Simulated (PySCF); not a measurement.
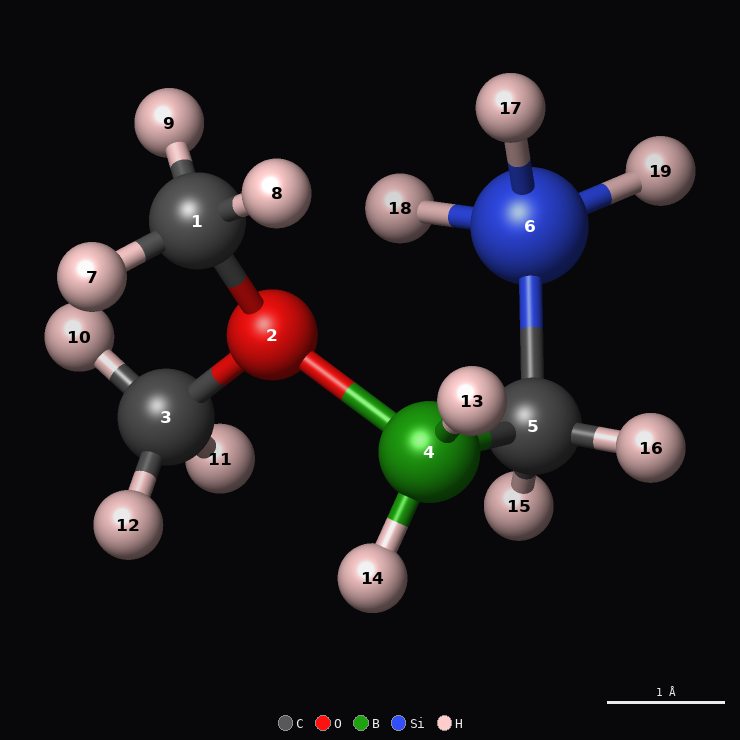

The atoms are numbered. Geometry: a frame of a GFN2-xTB molecular-dynamics simulation, not a minimum.

Describe the coordination of atom 6.

Answer. Si6 has 4 neighbours (C5 at 1.85, H17 at 1.49, H18 at 1.49, H19 at 1.43 Å); the arrangement is tetrahedral.

What is the geometry at C3?

Answer. C3 has 4 neighbours (O2 at 1.39, H10 at 1.07, H11 at 1.06, H12 at 1.09 Å); the arrangement is tetrahedral.

How are the neighbours of atom 5 arranged?

Answer. C5 has 4 neighbours (B4 at 1.57, Si6 at 1.85, H15 at 1.08, H16 at 1.12 Å); the arrangement is tetrahedral.

How are the neighbours of atom 4 arranged?

Answer. B4 has 4 neighbours (O2 at 1.74, C5 at 1.57, H13 at 1.12, H14 at 1.19 Å); the arrangement is tetrahedral.

What is the dihedral angle C1–O2–B4–C5?

Answer. 133° in size, that is anticlinal.

Timing: the PBE0/pcSseg-1 NMR shielding run behind this (19 atoms in its input) took 67 s (wall time) on one thread (processor not recorded).
